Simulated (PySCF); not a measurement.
# C$_{6}$H$_{9}$ClGe (SMILES C=[CH][Ge]([Cl])([CH]=C)[CH]=C): what the fields show

Input file:

```
{"job": {"kind": "uv", "xc": "PBE0", "basis": "def2-SVPD", "ip": false, "nstates": 15}, "charge": 0, "multiplicity": 1}
Ge     0.006167    -0.011842    -0.013957
Cl     0.037123    -0.013433     2.167143
C      1.827533    -0.304124    -0.604659
C      2.863034    -0.437013     0.227114
H      1.996162    -0.357509    -1.688407
H      2.730265    -0.389717     1.313426
H      3.882336    -0.598895    -0.140486
C     -0.664468     1.720167    -0.563872
C     -1.020566     2.681599     0.290643
H     -0.753539     1.898895    -1.643581
H     -0.947413     2.537678     1.374142
H     -1.399723     3.649773    -0.055057
C     -1.172486    -1.447002    -0.564038
C     -1.851845    -2.215981     0.289423
H     -1.276287    -1.619396    -1.643528
H     -1.771809    -2.075738     1.372937
H     -2.513015    -3.018051    -0.057004
```

Run with:

```sh
OMP_NUM_THREADS=1 python probes_run.py task.json out
```

Geometry: PBE0-D3(BJ)/def2-SVP.

All numbers below come from PBE0/def2-SVPD, SCF density, gas phase (PySCF).

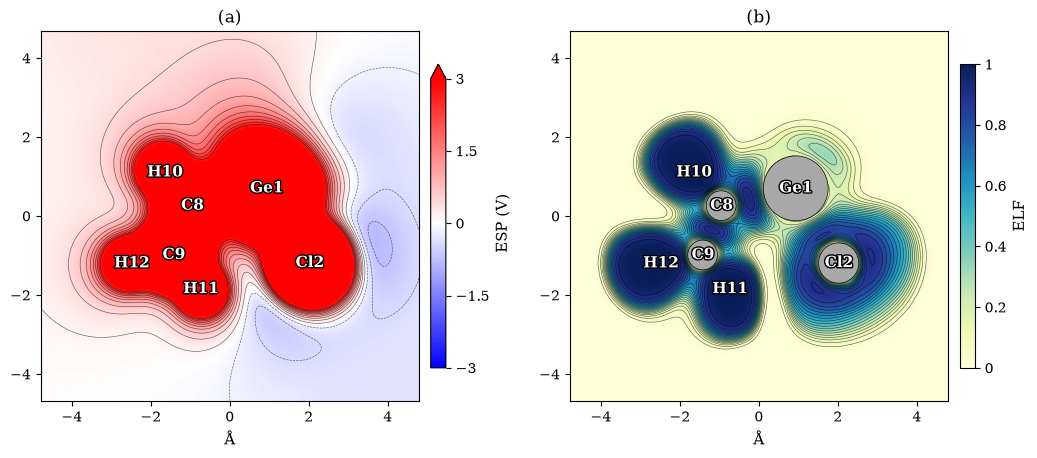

Figure 1. (a) molecular electrostatic potential; (b) electron localisation function on the plane of atoms Ge1, C8 and H10. Grey discs cover the atomic cores in the ELF map.

Question: What does the map show?

Answer: The plane passes through Ge, Cl, C and H nuclei. C–C (1.33 Å): the ELF peaks at about 0.90 between the atoms; a multiple bond. C–Ge (1.94 Å): the ELF peaks at about 0.95 in the valence shell of C, 0.7 Å from its nucleus, and is about 0.70 at the midpoint. Ge–Cl (2.18 Å): the ELF peaks at about 0.85 in the valence shell of Cl, 0.8 Å from its nucleus, and is about 0.65 at the midpoint. C–H (1.10 Å): the ELF climbs to about 1 towards the hydrogen, as it does in any bond to H; a covalent bond by its length. The ELF also peaks beside Cl2, away from the bonds: lone-pair regions. In this plane, outside the dense part of the molecule, the potential is most negative (−0.8 V) near Cl2.

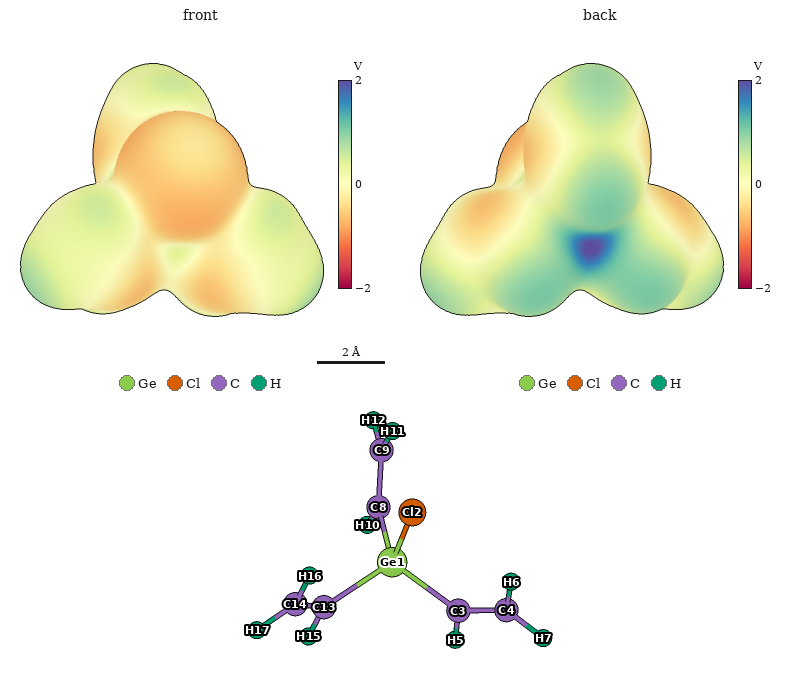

Figure 2. The electrostatic potential painted on the density surface at 0.002 e/bohr³, seen from the front and from behind; the colour scale runs from red (negative) to blue (positive). The bare structure is drawn below in the same view.

Question: Where is the surface potential most negative and most positive?

Answer: The most negative region (about −0.8 V) lies over Cl2, the most positive (about +1.8 V) over Ge1.

Cost: the TDDFT PBE0/def2-SVPD run behind this (17 atoms in its input) took 4.2 min (wall time) on one thread of Intel Xeon at 2.5 GHz, with a peak memory of 1.2 GiB. The host was shared with other jobs, which can slow a run.
